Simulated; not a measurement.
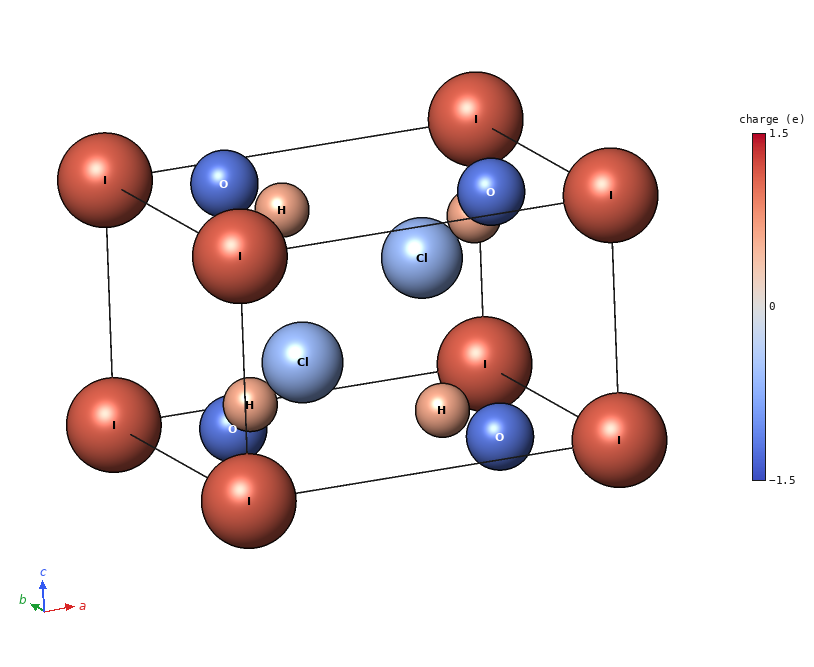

Drawn in the spheres-only manner and seen slightly off an axis. The lines enclose the simulation cell; boundary atoms appear with their images. The atoms of this H4ICl2O2 cell are coloured by their Bader charge.

Theory: DFT, PAW plane waves, r2SCAN. Numerical settings: wavefunction cutoff 500 eV, 5×5×7 k-points, Fermi-Dirac smearing of 0.1 eV, no spin polarisation.

**Which element is the most positive, and which the most negative?**

Most positive: I; most negative: O. Charges: about H +0.6 e; I +1.1 e; Cl -0.6 e; O -1.2 e.

Origin: a generated cell, made by putting these elements into a known structure type (the compound may or may not exist in this form); unrelaxed. It was run through an electronic-structure code as a DFT input.

At this level of theory the cell isn't at rest (forces up to 4.4 eV/Å), so its distances can differ from those at equilibrium, the more so the softer the solid.

Time and hardware: the run behind this (9 atoms in its input) needed 90 s on one thread (processor not recorded). The program was a development build.
